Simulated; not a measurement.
## Electronic structure of CH3AlCl2O in real space

The calculation's input:

```
crystal:
  periodic: [false, false, false]
  atoms:
    - {symbol: Al, position_ang: [-0.596174, -0.779348, 0.331590]}
    - {symbol: Cl, position_ang: [0.560216, -2.521863, 0.519881]}
    - {symbol: O, position_ang: [0.523615, 0.765351, 0.599935]}
    - {symbol: C, position_ang: [0.042613, 0.593036, -0.844486]}
    - {symbol: H, position_ang: [1.481398, 0.700227, 0.666594]}
    - {symbol: Cl, position_ang: [-2.426442, -0.680644, 1.333139]}
    - {symbol: H, position_ang: [-0.483166, 1.504496, -1.113051]}
    - {symbol: H, position_ang: [0.897939, 0.418943, -1.493702]}
basis:
  gaussian: {orbitals: def2-TZVPP}
hamiltonian: {xc: pbe0, dispersion: d4}
output: {orbitals: {seedname: orbitals}}
```

Run with:

```sh
dft run in.yaml --threads 4 --pin off --events-out ev --progress --plain --max-ram 9574MiB
```

The product side of a reaction path; geometry: PBE0-D4/def2-TZVP.

These are results of an electronic-structure code, RKS PBE0-D4/def2-TZVPP, not measurements.

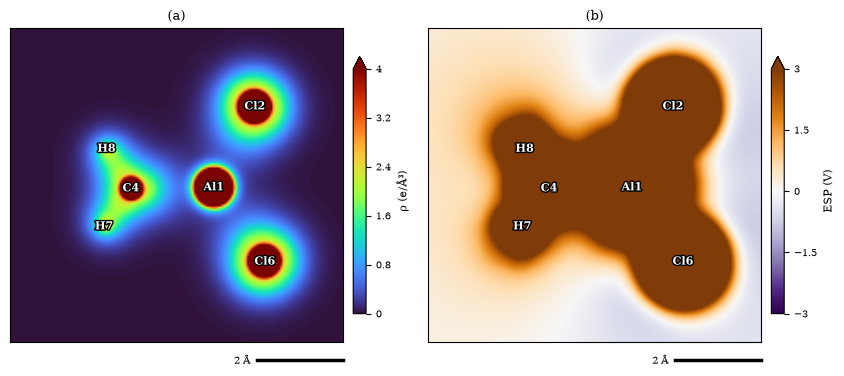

Figure 1. (a) total electron density; (b) electrostatic potential on the plane of atoms Cl2, Al1 and C4.

**What does the map show?**

- The section cuts through Al, Cl, C and H sites.
- C–Al (1.92 Å): ρ is about 0.7 e/Å³ halfway.
- Al–Cl (2.09 Å): the density is about 0.75 e/Å³ at the midpoint.
- C–H (1.09 Å): ρ is about 2.1 e/Å³ halfway.
- In this plane, outside the dense part of the molecule, the potential is most negative (−0.8 V) near Cl6.

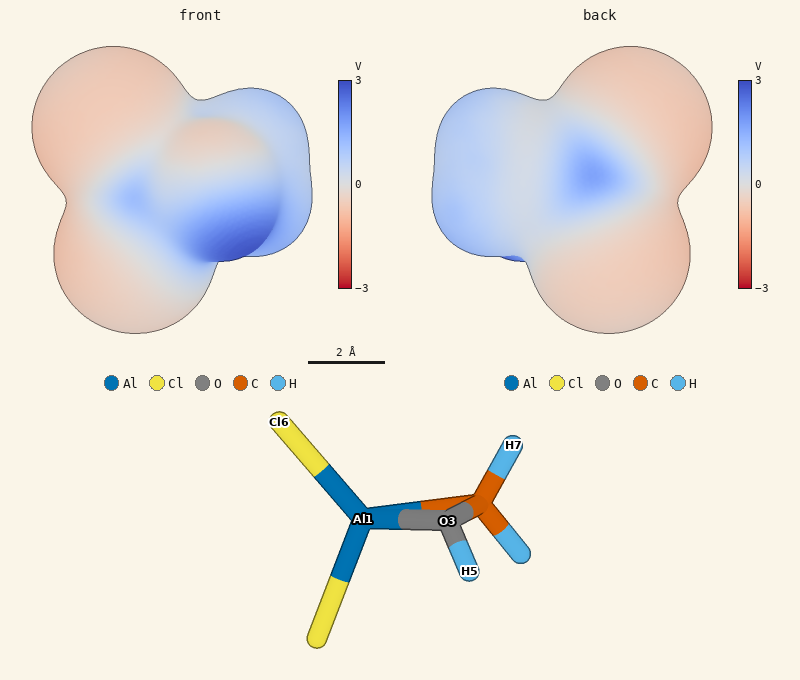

Figure 2. The molecular electrostatic potential painted on the density surface at 0.001 e/bohr³, seen from the front and from behind; red is negative and blue positive. The bare structure is drawn below in the same view.

**Describe the electrostatic potential map.**

The most negative region (about −0.7 V) lies over Cl2 and Cl6, the most positive (about +2.7 V) over H5.

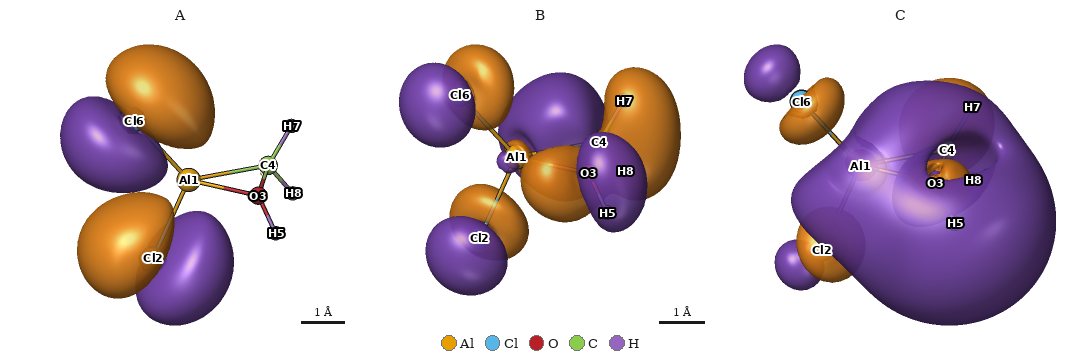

Figure 3. Three frontier orbitals at ±0.06 Å⁻³ᐟ² (orange and purple are the two phases), in no order.

**Order the three orbitals by energy and name them.**

A is the HOMO−1 (−8.88 eV). It lies mainly on Cl6 (about 50 %) and Cl2 (about 45 %); largely a combination of lone pairs on Cl6 and Cl2. B is the HOMO (−8.03 eV). By Hirshfeld shares it lies mainly on C4 (about 40 %), O3 (about 15 %), Al1 (about 15 %), Cl6 (about 10 %) and Cl2 (about 10 %). C is the LUMO (−0.29 eV). It lies mainly on H5 (about 30 %), Al1 (about 20 %), O3 (about 15 %), C4 (about 15 %) and H8 (about 5 %).

**What is the HOMO–LUMO gap?**

7.74 eV between the orbital energies.

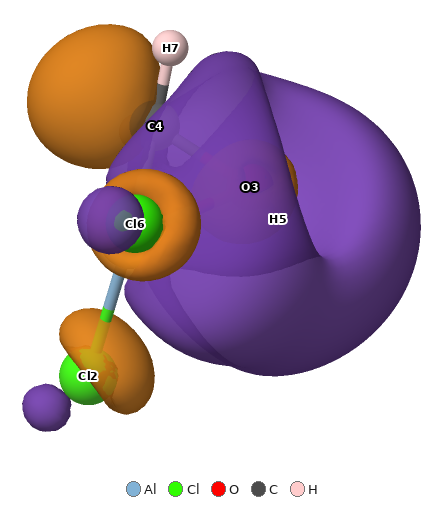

Figure 4. The LUMO at ±0.08 Å⁻³ᐟ² (orange and purple are the two phases), seen at an oblique angle.

**Describe this orbital and give its energy.**

It lies mainly on H5 (about 30 %), Al1 (about 20 %), O3 (about 15 %), C4 (about 15 %) and H8 (about 5 %). Its energy is −0.29 eV.

The PBE0-D4/def2-TZVPP run behind this (8 atoms in its input) took 3.3 s of wall time on 4 threads of Arm Neoverse V1. The host was shared with other jobs. The program was a development build.
